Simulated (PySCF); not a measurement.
**One shape, several levels: triplet BF**

Wanted: a comparison of 4 runs (U-r2SCAN/STO-3G, UMP2/STO-3G, NEVPT2(4,4)/STO-3G, FCI/STO-3G) of triplet BF. 

The results are computed with PySCF 2.14.0.

23 further runs of the same task are left out: 9 that didn't finish, 14 set aside as unsound or not needed.

## Step 1: The molecule

BF: 2 atoms, total charge 0, spin state triplet. SMILES of the parent species: `[B]F`. The shape is that of a GFN2-xTB optimisation. That shape belongs to the parent species and isn't relaxed for this state.

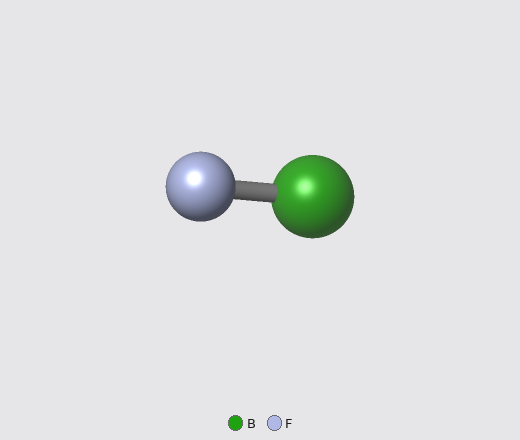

The structure, seen from a chosen angle (boron green, fluorine light blue).

## Step 2: A single-point energy at U-r2SCAN/STO-3G (run 1)

The input, run.py:

```python
from pyscf import gto, dft

system = gto.M(
    atom='''
B      0.000000     0.000000     0.000000
F      0.000000     0.000000     2.351556
''',
    verbose=3,
    unit='bohr',
    max_memory=1860,
    spin=2,
    charge=0,
    basis='sto-3g',
)

mf = dft.UKS(system)
mf.xc = 'r2scan'
mf.conv_tol = 1e-10
mf.grids.level = 5
mf.kernel()
if not mf.converged:
    mf = mf.newton().run(mf.mo_coeff, mf.mo_occ)

energy = mf.e_tot
print(f'total energy: {energy:.8f} hartree')
```

Command:

```bash
$ OMP_NUM_THREADS=1 python run.py
```

What it wrote:

```text
WARN: HOMO 0.0334283227140124 >= LUMO -0.192283767368322

WARN: HOMO 0.0644830712239833 >= LUMO 0.00529377021759647

WARN: HOMO 0.0503867454232772 >= LUMO 0.0283235682460728

WARN: HOMO 0.0498869876239578 >= LUMO 0.0321883454887461

WARN: HOMO 0.0498982129123273 >= LUMO 0.033098873720913

WARN: HOMO 0.0498735194173379 >= LUMO 0.0330872320427231

WARN: HOMO 0.049874415632157 >= LUMO 0.0330931672682743

WARN: HOMO 0.0498744451830093 >= LUMO 0.0330937250138738

WARN: HOMO 0.0498744495560773 >= LUMO 0.0330937636001198

WARN: HOMO 0.0498744457635512 >= LUMO 0.0330937856433021

WARN: HOMO 0.0498744429800261 >= LUMO 0.0330938008477134

WARN: HOMO 0.0498744416752256 >= LUMO 0.0330937848935484

WARN: HOMO 0.0498686027069779 >= LUMO 0.033093993657947

WARN: HOMO 0.0498547427873037 >= LUMO 0.0330937879593733

WARN: HOMO 0.0498224682361947 >= LUMO 0.0330936768815816

WARN: HOMO 0.0498490130653129 >= LUMO 0.0330937554848109

WARN: HOMO 0.0498739198884613 >= LUMO 0.0330937409845085

WARN: HOMO 0.0498742866880236 >= LUMO 0.0330937042021322

WARN: HOMO 0.0498738336760778 >= LUMO 0.0330937637579681

converged SCF energy = -122.706306278157  <S^2> = 2.0091197  2S+1 = 3.0060736
total energy: -122.70630628 hartree
```

Wall time 3 s (1 thread of Arm Neoverse V2, shared host); peak memory 0.16 GiB.

## Step 3: A single-point energy at UMP2/STO-3G (run 2)

The input, mol.xyz:

```xyz
2

B      0.000000     0.000000     0.000000
F      0.000000     0.000000     1.244390
```

The input, calc.py:

```python
from pyscf import gto, mp

molecule = gto.M(
    atom='mol.xyz',
    verbose=3,
    max_memory=1860,
    basis='sto-3g',
    spin=2,
    charge=0,
)

myscf = molecule.UHF()
myscf.conv_tol = 1e-10
myscf.kernel()
if not myscf.converged:
    myscf = myscf.newton().run(myscf.mo_coeff, myscf.mo_occ)

pt = mp.MP2(myscf, frozen=2).run()
energy = pt.e_tot
print('Final energy', energy)
```

Command:

```bash
$ OMP_NUM_THREADS=1 python calc.py
```

What it wrote:

```text
WARN: HOMO 0.219282681727286 >= LUMO -0.21826038858119

converged SCF energy = -122.262007166505  <S^2> = 2.010081  2S+1 = 3.0067131
E(UMP2) = -122.299565487744  E_corr = -0.037558321239607
E(SCS-UMP2) = -122.299373578743  E_corr = -0.0373664122384815
Final energy -122.29956548774433
```

Run time: 0.52 s. Hardware: 1 thread of Arm Neoverse V2, shared host; peak memory 0.12 GiB.

Run 3 isn't shown in full; the table further down has it.

## Step 4: The energy at FCI/STO-3G (run 4)

The input, calc.py:

```python
from pyscf import gto, scf, mcscf

molecule = gto.M(
    atom='B 0.000000 0.000000 0.000000; F 0.000000 0.000000 1.244390',
    spin=2,
    max_memory=1860,
    verbose=3,
    basis='sto-3g',
)

hf = scf.ROHF(molecule)
hf.conv_tol = 1e-10
hf.kernel()
if not hf.converged:
    hf = hf.newton().run(hf.mo_coeff, hf.mo_occ)

cas = mcscf.CASCI(hf, hf.mo_coeff.shape[-1] - 2, (molecule.nelec[0] - 2, molecule.nelec[1] - 2))  # full CI above the frozen core
cas.fix_spin_(ss=2.0)
cas.kernel()
energy = cas.e_tot
print('Final energy', energy)
```

Command:

```bash
$ OMP_NUM_THREADS=1 python calc.py
```

What it wrote:

```text
converged SCF energy = -122.260445792318
CASCI E = -122.311752965624  E(CI) = -34.8649947503299  S^2 = 2.0000000
Final energy -122.31175296562384
```

Wall time 0.58 s (1 thread of Arm Neoverse V2, shared host); peak memory 0.12 GiB.

## Step 5: The series

```tsv
run	level	integration grid	frozen core orbitals	energy (Eh)	dipole moment (D) of the reference	wall time
1	U-r2SCAN/STO-3G	5	–	-122.706306	0.10	3 s
2	UMP2/STO-3G	–	2	-122.299565	0.66	0.52 s
3	NEVPT2(4,4)/STO-3G	–	–	-122.304463	0.69	0.62 s
4	FCI/STO-3G	–	2	-122.311753	0.69	0.58 s
```

## Step 6: Summary of results

| quantity | value |
| --- | --- |
| run 4: total energy | -122.31175 Eh |
| run 4: dipole moment (Hartree–Fock density) | 0.69 D |
| run 4: correlation energy (2 core orbitals frozen) | -51.3 mEh |

**Reading.** Against full CI in this basis: UMP2 +12.2 mEh. In runs 1, 2, 3, 4 the basis is minimal, so the values are rough. All runs together took 4.7 s, the longest 3 s.
